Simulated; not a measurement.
# Sc2CO2 MXene monolayer in a perpendicular field

Wanted: the out-of-plane response of the Sc2CO2 MXene monolayer. A positive field points along +c.

Method: plane-wave DFT, PBE-D3(BJ), built-in PAW (set soft_1); PAW set soft_1.

### 1. Set-up

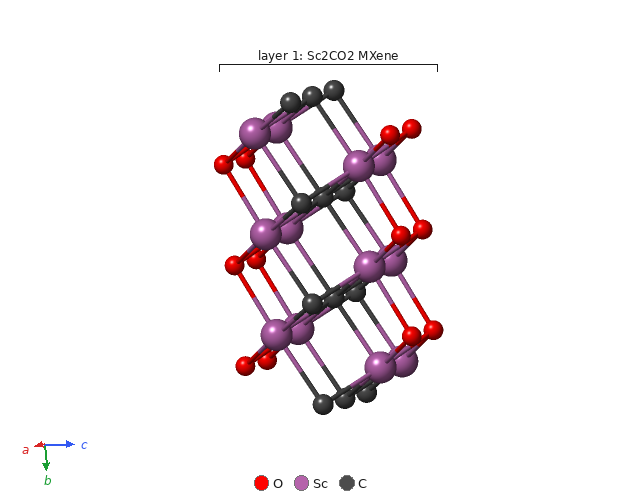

The starting structure, seen from the side, with the c axis across the page (oxygen red, scandium purple, carbon dark grey). 2×3×1 cells are drawn. Some periodic images of atoms are drawn too.

The cell holds 5 atoms: 2 O, 2 Sc and 1 C. Its edges and angles: a = 3.226 Å, b = 3.226 Å, c = 40.650 Å, α = 90.0°, β = 90.0°, γ = 120.0°. Vacuum lies along c.

### 2. Relaxation

The starting cell is a guess, so the in-plane lattice and the atoms are relaxed first, with the slab cut off from its images along the normal.

File input.yaml:

```yaml
crystal:
  lattice:
    - [3.22608, 0.0, 0.0]
    - [-1.61304, 2.7938672346, 0.0]
    - [0.0, 0.0, 40.6496756124]
  atoms:
    - { symbol: O, position: [0.3333333333, 0.6666666667, 0.4403479174] }
    - { symbol: Sc, position: [0.6666666667, 0.3333333333, 0.4686854766] }
    - { symbol: C, position: [0.0, 0.0, 0.5] }
    - { symbol: Sc, position: [0.3333333333, 0.6666666667, 0.5313145234] }
    - { symbol: O, position: [0.6666666667, 0.3333333333, 0.5596520826] }
  periodic: [true, true, false]
kpoints:
  mp_grid: { grid: [12, 12, 1] }
hamiltonian:
  xc: pbe
  dispersion: d3bj
  pseudopotentials: { kind: paw, paw: { folder: soft_1 } }
scf:
  occupations: { method: fermi_dirac, width: 0.05 }
  convergence: { dr2_threshold: 1.0e-09 }
relax:
  f_tol: 0.004
  max_steps: 90
  cell: {}
output:
  write_potential: true
  write_density: true
  volumetric_format: npy
```

Command:

```sh
$ dft run input.yaml --threads 2 --pin off --max-ram 3072MiB --backend cpu --events-out ev --progress --plain --runs-dir out
```

Numbers of over 12 decimals in the logs are rounded to 6 here.

Output:

```text
Warning: relax.cell: scf.convergence.dr2_threshold = 1e-9 eV is looser than the 2.2674413942e-10 eV advised for a relaxation that steers and ends on the stress (1e-10 eV for each atom of the cell: 5, times the square of relax.cell.stress_2d_tol = 0.05 N/m over 14.8 Å (the atoms' height at the walk's start and 5 Å past either face), 3.367e-2 GPa, over a crystal's default 0.05). What an SCF threshold leaves in a stress goes as its square root, and in the free energy as the threshold itself, and one threshold admits the most on a small cell: [figures from the program's tests cut] Set scf.convergence.dr2_threshold to 2.2674413942e-10 eV or tighter. [rest of the remark cut]
Engine: dft, x86_64-unknown-linux-gnu
Pseudopotentials: kind: paw
Pseudopotential: O, paw, valence charge 6, recommended cutoff 420 eV (normal), soft_1/O.paw
Pseudopotential: Sc, paw, valence charge 11, recommended cutoff 420 eV (normal), soft_1/Sc.paw
Pseudopotential: C, paw, valence charge 4, recommended cutoff 420 eV (normal), soft_1/C.paw
Functional definition: PBE
  parameter kappa = 0.804
  parameter beta = 0.066725
  exchange = pbe_x(kappa = kappa, mu = beta*pi^2/3)
  correlation = pbe_c(beta = beta)
Crystal: 5 atoms, lattice volume = 366.385 Å³
Basis set: ecut = 420 eV, 7299 PW (Γ), exchange–correlation on 48×48×576 points (8 copies of the dense FFT grid, shifted against one another)
Bands: 24, of which v1, the nominal top of the filled ones, is band 19 counted from 1 (18 counted from 0)
Symmetry: 12 space group operations
Space group: P-3m1 (ITA 164), of the structure as read, at distance tolerance 7.2e-5 Å
k-points: 19 of 144
Non-local potential: O, projectors of the file, l = 0: 2, l = 1: 2, l = 2: 1
Non-local potential: Sc, projectors of the file, l = 0: 3, l = 1: 2, l = 2: 3, l = 3: 1
Non-local potential: C, projectors of the file, l = 0: 2, l = 1: 2, l = 2: 1
PAW form: soft (Blöchl's): semilocal exchange-correlation on the pseudo side does not see the compensation charge
PAW one-centre angular grid: O, 110 points (default); XC on 64 Gauss nodes
PAW one-centre angular grid: Sc, 590 points (default); XC on 64 Gauss nodes
PAW one-centre angular grid: C, 110 points (default); XC on 64 Gauss nodes
Initial density: superposition of atomic densities (neutral atoms: chi_scale 0, normalization atom)
Initial wavefunctions: pseudopotential atomic-orbital guess
Functional: x = pbe(κ = 0.804, μ = 0.219515), c = pbe(β = 0.066725)
SCF iter   1: F=—  HF=-5663.365194 eV  |F-HF|=—  |Δ(HF+E_count)|=         —  Δρ=5.09e-2  dr2=1.17e1  ethr=3.10e-3  ⟨swp⟩=10.4  Hψ=3090  notcnv=0
preconditioner: auto → LDOS  [metal: Δε(μ)=0.014 eV  Ē_g=16.476 eV  σ=0.050 eV  W_gap=0.07  n_scr=24 (ndim 8)  ℏωp=11.3 eV  f_vac=0.793  D(μ)=5.64/eV (n_scr^D=20)  β→1.0]
SCF iter   2: F=—  HF=-5660.240030 eV  |F-HF|=—  |Δ(HF+E_count)|=    3.13e0  Δρ=2.08e-2  dr2=1.05e0  ethr=3.10e-3  ⟨swp⟩=4.7  Hψ=1386  notcnv=0
SCF iter   3: F=—  HF=-5660.458623 eV  |F-HF|=—  |Δ(HF+E_count)|=   2.19e-1  Δρ=1.20e-2  dr2=7.57e-1  ethr=2.76e-3  ⟨swp⟩=3.4  Hψ=1149  notcnv=0
SCF iter   4: F=—  HF=-5660.329263 eV  |F-HF|=—  |Δ(HF+E_count)|=   1.29e-1  Δρ=5.68e-3  dr2=1.89e-1  ethr=1.99e-3  ⟨swp⟩=3.4  Hψ=1096  notcnv=0
SCF iter   5: F=—  HF=-5660.327265 eV  |F-HF|=—  |Δ(HF+E_count)|=   2.00e-3  Δρ=3.06e-3  dr2=8.80e-2  ethr=4.98e-4  ⟨swp⟩=3.6  Hψ=928  notcnv=0
SCF iter   6: F=—  HF=-5660.319761 eV  |F-HF|=—  |Δ(HF+E_count)|=   7.50e-3  Δρ=9.21e-4  dr2=6.22e-3  ethr=2.31e-4  ⟨swp⟩=3.2  Hψ=773  notcnv=0
SCF iter   7: F=—  HF=-5660.319637 eV  |F-HF|=—  |Δ(HF+E_count)|=   1.24e-4  Δρ=2.59e-4  dr2=3.72e-4  ethr=1.64e-5  ⟨swp⟩=3.2  Hψ=979  notcnv=0
SCF iter   8: F=—  HF=-5660.319659 eV  |F-HF|=—  |Δ(HF+E_count)|=   2.22e-5  Δρ=4.49e-5  dr2=6.69e-6  ethr=9.80e-7  ⟨swp⟩=3.2  Hψ=959  notcnv=0
SCF iter   9: F=—  HF=-5660.319619 eV  |F-HF|=—  |Δ(HF+E_count)|=   4.02e-5  Δρ=9.39e-6  dr2=4.09e-7  ethr=1.76e-8  ⟨swp⟩=3.5  Hψ=1083  notcnv=0
SCF iter  10: F=—  HF=-5660.319626 eV  |F-HF|=—  |Δ(HF+E_count)|=   7.61e-6  Δρ=2.39e-6  dr2=1.47e-8  ethr=1.08e-9  ⟨swp⟩=3.3  Hψ=929  notcnv=0
SCF iter  11: F=—  HF=-5660.319626 eV  |F-HF|=—  |Δ(HF+E_count)|=   7.76e-8  Δρ=6.37e-7  dr2=1.72e-9  ethr=3.88e-11  ⟨swp⟩=3.4  Hψ=1056  notcnv=0
SCF iter  12: F=-5660.319626 eV  HF=-5660.319626 eV  |F-HF|=3.13e-9  |Δ(HF+E_count)|=   1.25e-8  Δρ=1.10e-7  dr2=3.69e-11  ethr=2.63e-12  ⟨swp⟩=11.5  Hψ=3458  notcnv=0
SCF 1 converged in 12 iterations: F = -5660.319626 eV  dr2 = 3.69e-11
  greatest PAW one-centre occupation: 0.998 electrons in one spin orbital (limit 2), on the Sc atom at site 3 (counted from 0), in its partial waves of l = 0
relax step   1: F+E_penalty+E_count = -5660.31962629 eV  Δ(F+E_penalty+E_count) = +0.000e0 eV  max|allowed force component| = 4.995e0 eV/Å  Δτ_max = 0.0000 Å  P = -0.230 N/m  Ω = 366.385 Å³  fix = [c, alpha, beta]  reactions: c -0.000 N/m  (12 SCF iters, accepted)
Crystal: 5 atoms, lattice volume = 372.765 Å³
Basis set: ecut = 420 eV, 7431 PW (Γ), exchange–correlation on 48×48×576 points (8 copies of the dense FFT grid, shifted against one another)
Initial density: handed on by an earlier stage of this run
Initial wavefunctions: those handed on with the density
SCF iter   1: F=—  HF=-5662.581674 eV  |F-HF|=—  |Δ(HF+E_count)|=         —  Δρ=2.61e-2  dr2=3.69e0  ethr=3.10e-3  ⟨swp⟩=16.6  Hψ=3460  notcnv=0
preconditioner: auto → LDOS  [metal: Δε(μ)=0.090 eV  Ē_g=9.318 eV  σ=0.050 eV  W_gap=0.40  n_scr=24 (ndim 8)  ℏωp=9.0 eV  f_vac=0.802  D(μ)=2.64/eV (n_scr^D=14)  β→1.0]
SCF iter   2: F=—  HF=-5662.082840 eV  |F-HF|=—  |Δ(HF+E_count)|=   4.99e-1  Δρ=1.46e-2  dr2=5.30e-1  ethr=3.10e-3  ⟨swp⟩=3.5  Hψ=1087  notcnv=0  defer=1
SCF iter   3: F=—  HF=-5661.982367 eV  |F-HF|=—  |Δ(HF+E_count)|=   1.00e-1  Δρ=4.96e-3  dr2=1.70e-1  ethr=1.40e-3  ⟨swp⟩=2.7  Hψ=1014  notcnv=0  defer=1
SCF iter   4: F=—  HF=-5661.967461 eV  |F-HF|=—  |Δ(HF+E_count)|=   1.49e-2  Δρ=2.43e-3  dr2=3.61e-2  ethr=4.47e-4  ⟨swp⟩=2.7  Hψ=683  notcnv=0  defer=1
SCF iter   5: F=—  HF=-5661.962892 eV  |F-HF|=—  |Δ(HF+E_count)|=   4.57e-3  Δρ=5.56e-4  dr2=1.08e-3  ethr=9.51e-5  ⟨swp⟩=2.5  Hψ=811  notcnv=0
SCF iter   6: F=—  HF=-5661.963258 eV  |F-HF|=—  |Δ(HF+E_count)|=   3.66e-4  Δρ=2.41e-4  dr2=3.37e-4  ethr=2.83e-6  ⟨swp⟩=3.3  Hψ=1011  notcnv=0
SCF iter   7: F=—  HF=-5661.963240 eV  |F-HF|=—  |Δ(HF+E_count)|=   1.83e-5  Δρ=6.80e-5  dr2=2.24e-5  ethr=8.87e-7  ⟨swp⟩=2.5  Hψ=678  notcnv=0
SCF iter   8: F=—  HF=-5661.963305 eV  |F-HF|=—  |Δ(HF+E_count)|=   6.51e-5  Δρ=1.41e-5  dr2=6.63e-7  ethr=5.89e-8  ⟨swp⟩=3.3  Hψ=909  notcnv=0
[...]
SCF iter   5: F=—  HF=-5662.126514 eV  |F-HF|=—  |Δ(HF+E_count)|=   9.33e-4  Δρ=2.92e-4  dr2=5.62e-4  ethr=1.57e-5  ⟨swp⟩=2.2  Hψ=605  notcnv=0
SCF iter   6: F=—  HF=-5662.126526 eV  |F-HF|=—  |Δ(HF+E_count)|=   1.21e-5  Δρ=7.57e-5  dr2=2.24e-5  ethr=1.48e-6  ⟨swp⟩=3.5  Hψ=890  notcnv=0
SCF iter   7: F=—  HF=-5662.126557 eV  |F-HF|=—  |Δ(HF+E_count)|=   3.08e-5  Δρ=2.51e-5  dr2=2.82e-6  ethr=5.91e-8  ⟨swp⟩=3.6  Hψ=985  notcnv=0
SCF iter   8: F=—  HF=-5662.126561 eV  |F-HF|=—  |Δ(HF+E_count)|=   3.96e-6  Δρ=7.23e-6  dr2=2.18e-7  ethr=7.41e-9  ⟨swp⟩=3.2  Hψ=940  notcnv=0
SCF iter   9: F=—  HF=-5662.126561 eV  |F-HF|=—  |Δ(HF+E_count)|=   1.09e-7  Δρ=1.85e-6  dr2=1.04e-8  ethr=5.75e-10  ⟨swp⟩=2.9  Hψ=911  notcnv=0
SCF iter  10: F=-5662.126561 eV  HF=-5662.126561 eV  |F-HF|=1.69e-8  |Δ(HF+E_count)|=   2.69e-8  Δρ=3.89e-7  dr2=3.52e-10  ethr=2.63e-12  ⟨swp⟩=9.7  Hψ=3896  notcnv=0
SCF 3 converged in 10 iterations: F = -5662.126561 eV  dr2 = 3.52e-10
relax step   3: F+E_penalty+E_count = -5662.12656133 eV  Δ(F+E_penalty+E_count) = -1.633e-1 eV  max|allowed force component| = 8.650e-1 eV/Å  Δτ_max = 0.0675 Å  P = -1.869 N/m  Ω = 369.839 Å³  energy of the carried Pulay correction = -9.715e-4 eV  fix = [c, alpha, beta]  reactions: c -0.000 N/m  (10 SCF iters, accepted)
[...]
relax step   4: F+E_penalty+E_count = -5662.21678730 eV  Δ(F+E_penalty+E_count) = -9.023e-2 eV  max|allowed force component| = 1.388e-1 eV/Å  Δτ_max = 0.1091 Å  P = +0.324 N/m  Ω = 362.319 Å³  energy of the carried Pulay correction = +1.156e-3 eV  fix = [c, alpha, beta]  reactions: c +0.000 N/m  (11 SCF iters, accepted)
[...]
relax step   5: F+E_penalty+E_count = -5662.22060714 eV  Δ(F+E_penalty+E_count) = -3.820e-3 eV  max|allowed force component| = 4.464e-2 eV/Å  Δτ_max = 0.0313 Å  P = -0.005 N/m  Ω = 362.141 Å³  energy of the carried Pulay correction = +1.206e-3 eV  fix = [c, alpha, beta]  reactions: c -0.000 N/m  (10 SCF iters, accepted)
[...]
relax step   6: F+E_penalty+E_count = -5662.22046038 eV  Δ(F+E_penalty+E_count) = +1.468e-4 eV  max|allowed force component| = 2.602e-2 eV/Å  Δτ_max = 0.0075 Å  P = -0.082 N/m  Ω = 363.038 Å³  energy of the carried Pulay correction = +9.504e-4 eV  fix = [c, alpha, beta]  reactions: c -0.000 N/m  (9 SCF iters, accepted)
[...]
relax step   7: F+E_penalty+E_count = -5662.22073752 eV  Δ(F+E_penalty+E_count) = -2.771e-4 eV  max|allowed force component| = 1.011e-3 eV/Å  Δτ_max = 0.0037 Å  P = +0.012 N/m  Ω = 362.513 Å³  energy of the carried Pulay correction = +1.100e-3 eV  fix = [c, alpha, beta]  reactions: c +0.000 N/m  (8 SCF iters, accepted)
Initial wavefunctions: pseudopotential atomic-orbital guess (no wavefunctions were taken with the density)
iter 1 solved again at ethr=8.77e-8 eV; its pass at ethr=3.10e-3 eV (dr2=3.33e-5 eV) is discarded
SCF iter   1: F=—  HF=-5662.219837 eV  |F-HF|=—  |Δ(HF+E_count)|=         —  Δρ=2.14e-5  dr2=2.35e-7  ethr=8.77e-8  ⟨swp⟩=6.5  Hψ=4810  notcnv=0
preconditioner: auto → LDOS  [metal: Δε(μ)=0.057 eV  Ē_g=9.086 eV  σ=0.050 eV  W_gap=0.26  n_scr=24 (ndim 8)  ℏωp=9.1 eV  f_vac=0.801  D(μ)=3.31/eV (n_scr^D=16)  β→1.0]
SCF iter   2: F=—  HF=-5662.219824 eV  |F-HF|=—  |Δ(HF+E_count)|=   1.35e-5  Δρ=7.23e-6  dr2=1.18e-7  ethr=6.20e-10  ⟨swp⟩=3.2  Hψ=1040  notcnv=0
SCF iter   3: F=—  HF=-5662.219824 eV  |F-HF|=—  |Δ(HF+E_count)|=   3.35e-9  Δρ=1.57e-6  dr2=9.13e-9  ethr=3.10e-10  ⟨swp⟩=2.8  Hψ=846  notcnv=0
SCF iter   4: F=—  HF=-5662.219824 eV  |F-HF|=—  |Δ(HF+E_count)|=   5.00e-8  Δρ=5.32e-7  dr2=1.43e-9  ethr=2.40e-11  ⟨swp⟩=2.8  Hψ=888  notcnv=0
SCF iter   5: F=-5662.219824 eV  HF=-5662.219824 eV  |F-HF|=3.85e-9  |Δ(HF+E_count)|=   6.53e-9  Δρ=2.73e-7  dr2=5.13e-10  ethr=2.63e-12  ⟨swp⟩=14.3  Hψ=3639  notcnv=0
SCF 8 converged in 5 iterations: F = -5662.219824 eV  dr2 = 5.13e-10
relax step   8: F+E_penalty+E_count = -5662.21982397 eV  Δ(F+E_penalty+E_count) = +9.136e-4 eV  max|allowed force component| = 9.580e-4 eV/Å  Δτ_max = 0.0000 Å  P = -0.019 N/m  Ω = 362.513 Å³  fix = [c, alpha, beta]  reactions: c -0.000 N/m  stress off target by 1.88e-2 N/m on what of the cell is left free  SCF on the basis re-selected at this cell (its energy is not comparable with the rows above)  (5 SCF iters)
basis re-selected at this cell: Δ(F+E_penalty+E_count) = +9.136e-4 eV, ΔP = -0.031 N/m vs the last step (what re-selecting the basis moved, of the pressure what is left beyond the Pulay correction that the steps carried, after the strain that the cell walked since its last selection, with what the two solves' SCF thresholds leave and, on support functions, any second-order correction that the steps lacked; it is no m [...]
WARN: The output density's exchange-correlation potential varies sharply where the density is thin. Do not read a vacuum level from v_tot or v_xc, or from such a field of the output density. On a cell that repeats whose density bears no net charge and no dipole along the vacuum's axis use v_es (v_loc + v_h of the components); under efield.dipole_correction with no amplitude use v_es + v_field, which holds any externa [...]
SCF converged after 5 iterations
Free energy (F): -5662.219824 eV
Harris-Foulkes:  -5662.219824 eV  (|F-HF|=3.85e-9)
Internal energy: -5662.193954 eV  (E = F + TS)
E sigma→0 (E₀):  -5662.206889 eV
Entropy (-TS):   -0.025870 eV (-5.174 meV/atom)
Fermi energy:    -6.530252 eV
--- Per-component energies (eV) ---
  E_band       = -878.269957
  E_kinetic    = 834.311825
  E_local      = -118871.613260  (includes V_loc(G=0)·N_el)
  E_nonlocal   = 409.105047
  E_hartree    = 58818.238474
  E_xc         = -362.394338
  E_vxc        = -452.236575  (∫ρ·V_xc dr)
  E_paw        = -2403.228298  (= ΣΔE_a)
  E_vpaw       = -434.317117  (= ΣTr[D̂ρ^β])
  E_aug_tail   = 0.001687  (compensation charges beyond the density's cutoff)
  E_ewald      = 55914.267627
  E_disp       = -0.882717  (pairwise vdW)
  E_smearing   = -0.025870  (= −TS)
  E_closure    = -0.000000  (closes the sum)
  Σ components = -5662.219824   (vs F -5662.219824, Δ=0.00e0)
--- Forces (eV/Å), atoms counted from 1 ---
  atom   1  O      0.00000000    -0.00000000    -0.00095797
  atom   2  Sc    -0.00000000     0.00000000     0.00068405
  atom   3  C     -0.00000000     0.00000000     0.00000000
  atom   4  Sc     0.00000000    -0.00000000    -0.00068405
  atom   5  O      0.00000000     0.00000000     0.00095797
  max |Σ_I F_I| component: 2.78e-17 eV/Å
--- 2D stress c σ (N/m, compression-positive) ---
       -0.018770      -0.000000       0.000000
        0.000000      -0.018770       0.000000
        0.000000       0.000000      -0.000000
  P = ½ c Tr σ = -0.0188 N/m
--- Band table (eV; the first three rows and the last of 19) ---
  k-point 0: bands = [... 15 lower, -9.5687, -9.2914, -6.7933, -4.7917, -4.7917, -2.3617, -2.3617, -2.0198, ... 1 higher]
  k-point 1: bands = [... 15 lower, -9.5231, -9.2216, -6.6758, -5.2442, -4.9551, -2.3895, -2.2716, -2.1864, ... 1 higher]
  k-point 2: bands = [... 15 lower, -9.4004, -9.0503, -6.4958, -6.2121, -5.3031, -2.6647, -2.2063, -2.0631, ... 1 higher]
  k-point 18: bands = [... 15 lower, -8.8691, -8.8691, -7.6380, -7.4678, -7.4678, -2.9020, -2.0964, -2.0445, ... 1 higher]
  the weakly bound empty levels are not read free of the cell's end (no_gap_told)
--- Relaxed structure (7 steps of the walk, 7 accepted, 1 SCFs on fresh bases) ---
  F+E_penalty+E_count = -5662.21982397 eV   max|allowed force component| = 9.580e-4 eV/Å   (the final SCF, on the basis selected at the relaxed cell)
  cell:  # Å, volume = 362.5129 Å³
    - [3.208986, 0, 0]
    - [-1.604493, 2.779064, 0]
    - [0, 0, 40.6496756124]
  atoms:
    - { symbol: O, position: [0.333333, 0.666667, 0.439989] }
    - { symbol: Sc, position: [0.666667, 0.333333, 0.458679] }
    - { symbol: C, position: [0, 0, 0.500000] }
    - { symbol: Sc, position: [0.333333, 0.666667, 0.541321] }
    - { symbol: O, position: [0.666667, 0.333333, 0.560011] }
```

Wall time 45 s (2 threads of Intel Xeon Platinum 8375C at 2.90GHz (Ice Lake), shared host); peak memory 0.9 GiB.

The steps of the relaxation:

```
step  energy less that of the first step (eV)  largest force component (eV/Å)  volume (Å³)
   1                                   0.0000                          4.9951       366.39
   2                                  -1.6437                          1.6523       372.76
   3                                  -1.8069                          0.8650       369.84
   4                                  -1.8972                          0.1388       362.32
   5                                  -1.9010                          0.0446       362.14
   6                                  -1.9008                          0.0260       363.04
   7                                  -1.9011                          0.0010       362.51
  8*                                  -1.9002                          0.0010       362.51
```

Relaxation steps marked * repeat the geometry before them on a plane-wave basis chosen anew for their cell, so energy and pressure can jump there.

Forces are held to the 12 operations that the run works with; a distortion that breaks them can't arise in this run.

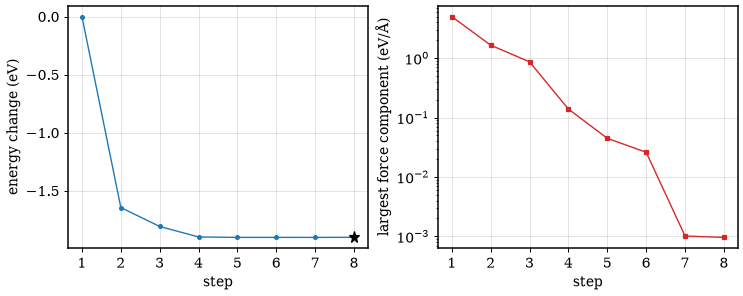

Energy and largest force along the relaxation. Stars mark steps on a basis chosen anew.

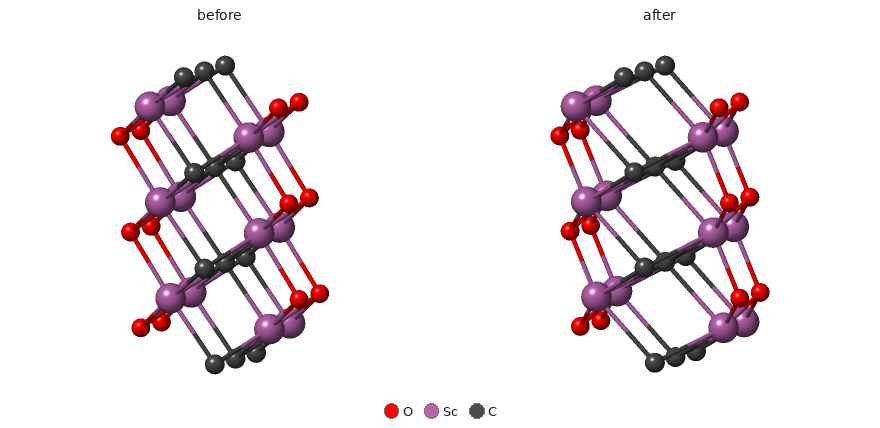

The structure before and after the relaxation, drawn at the same scale.

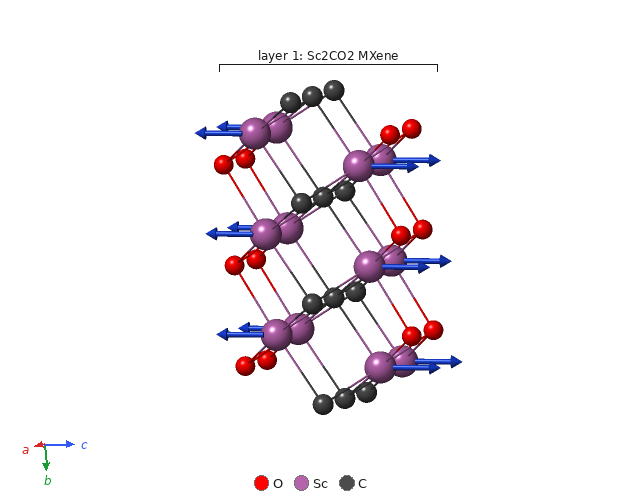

Displacements in the relaxation, exaggerated, measured against the changing cell; the longest in the cell stands for 0.41 Å. 2×3×1 cells are drawn. Some periodic images of atoms are drawn too.

```
cell as run  before  after  change
      a (Å)   3.226  3.209  -0.5 %
      b (Å)   3.226  3.209  -0.5 %
```

The atoms that moved most (Å, along periodic axes as changes of fractional coordinates times the final cell, across vacuum about the mean position):

```
atom     dx     dy      dz  length
 Sc4  0.000  0.000   0.407   0.407
 Sc2  0.000  0.000  -0.407   0.407
  O5  0.000  0.000   0.015   0.015
  O1  0.000  0.000  -0.015   0.015
```

The relaxed structure:

```xyz
5
Lattice="3.2090 0.0000 0.0000 -1.6045 2.7791 0.0000 0.0000 0.0000 40.6497" Properties=species:S:1:pos:R:3
O     0.0000    1.8527   17.8854
Sc    1.6045    0.9264   18.6452
C     0.0000    0.0000   20.3248
Sc    0.0000    1.8527   22.0045
O     1.6045    0.9264   22.7642
```

This step gave:

- energy at zero smearing: -5662.2069 eV

The lattice constant a goes from 3.226 to 3.209 Å.

[end of part 1 of 2]

[Logs are printed without paths, hosts, clocks, repeated set-up lines and the standing remarks that a program may print on its own settings, such as how far it seeks lower states.]

[Hosts, paths, dates, database ids (printed as entryN), source tags and the programs' standing remarks are cut or masked in the printed files.]

[Maps of the electrostatic potential energy from the program leave out the sawtooth potential of an applied field or a dipole correction, so their vacuum need not be flat; planar profiles and work functions include it.]
